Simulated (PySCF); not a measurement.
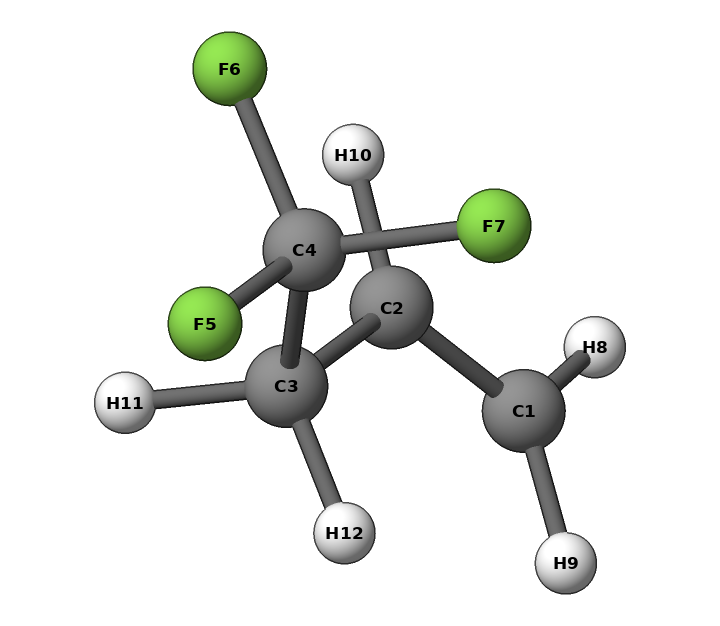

The questions are on isotropic NMR shieldings of the H atoms. Computed geometry: PBE0-D3(BJ)/def2-SVP optimisation. No frequency run is at hand to confirm it as a minimum. Level of theory: GIAO PBE0/pcSseg-1 NMR shielding, non-relativistic, gas phase (PySCF 2.14.0).

Which H atom is the most shielded (lowest chemical shift)?

H12 (28.79 ppm).

Which H atom is the least shielded (highest chemical shift)?

H10 (25.19 ppm).

How wide is the range of H shifts?

3.60 ppm.

List the isotropic NMR shieldings of the H atoms.

```tsv
atom	σ (ppm)
H8	25.66
H9	25.69
H10	25.19
H11	28.49
H12	28.79
```

Timing: the PBE0/pcSseg-1 NMR shielding run behind this (12 atoms in its input) took 12 s of wall time on one thread (processor not recorded).
